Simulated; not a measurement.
## 1T-IrS2 bilayer, AA: dipole of the cell against applied field, fitted and tested on a withheld row

System: 1T-IrS2 bilayer, AA, 4 S and 2 Ir in the cell. Cell as run: a = 3.507, b = 3.507, c = 25.267 Å, angles 90.0, 90.0, 120.0°, 6 atoms. From the study “1T-IrS2 bilayer (AA) in a perpendicular field”.

Method: plane-wave DFT, r2SCAN-D4, built-in PAW; response to a field along the normal, atoms held. The program's warnings: xc potential rough in thin density. There is no gap over 0.03 eV, with or without the field. The first relaxation ran with spin and lost its moment, and the later runs have none; other magnetic states were not tried. Spin-orbit coupling is left out, which matters for the bands of elements this heavy.

Results; the value marked ? is withheld:

```csv
applied field (V/Å),dipole of the cell (e·Å)
-0.2,-0.1099
-0.1,?
0,0.0000
0.1,0.0550
0.2,0.1099
0.35,0.1924
```

Fit the rows given and predict the dipole of the cell at applied field = -0.1 V/Å.

**Law.** In a weak field the induced dipole is proportional to the field, so the points should lie on a straight line whose intercept is the permanent dipole. In symbols, p = c0 + c1 F, with dipole of the cell in e·Å.

**Fit.** Least squares on 5 rows: the means are 0.09 for F and 0.04948 for the value; the sums about the means are Sxx = 0.172 and Sxy = 0.094534. So c1 = Sxy/Sxx = 0.549616 and c0 = 0.04948 − c1 × 0.09 = 1.4535e-5.

```csv
applied field (V/Å),computed,fit,computed − fit
-0.2,-0.1099,-0.10991,0.00001
0,0.0000,0.00001,-0.00001
0.1,0.0550,0.05498,0.00002
0.2,0.1099,0.10994,-0.00004
0.35,0.1924,0.19238,0.00002
```

The slope, 0.55 e Å²/V, is the response of the cell; times 14.40 eV Å it is a polarisability volume α of 7.91 Å³. Over the cell's area of 10.65 Å², 4πα/A = 9.33 Å, which in a slab model is d (1 − 1/ε).

**Prediction.** At applied field = -0.1 V/Å the law predicts -0.05495 e·Å. The computed value is -0.0550 e·Å, within one unit of its last digit of the prediction. The row lies between fitted rows, so this is an interpolation. The miss is of the size of the rounding of the printed values.

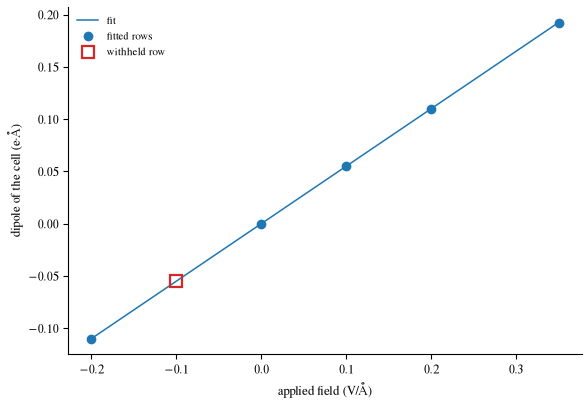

The rows, the fitted law and the withheld row.

Measured cost of this study's runs, whether or not they are used above (r2SCAN-D4, IrS2, 6 atoms, k-mesh 18×18×1, cutoff 500 eV), all on 4 threads of Arm Neoverse V1, shared host:

| run | runs | wall time |
| --- | --- | --- |
| SCF, bands and DOS | 2 | 50 to 53 s each |
| SCF and bands | 4 | 39 s each |

[Logs are printed without paths, hosts, clocks, repeated set-up lines and the standing remarks that a program may print on its own settings, such as how far it seeks lower states.]

[Hosts, paths, dates, database ids (printed as entryN), source tags and the programs' standing remarks are cut or masked in the printed files.]

[Maps of the electrostatic potential energy from the program leave out the sawtooth potential of an applied field or a dipole correction, so their vacuum need not be flat; planar profiles and work functions include it.]
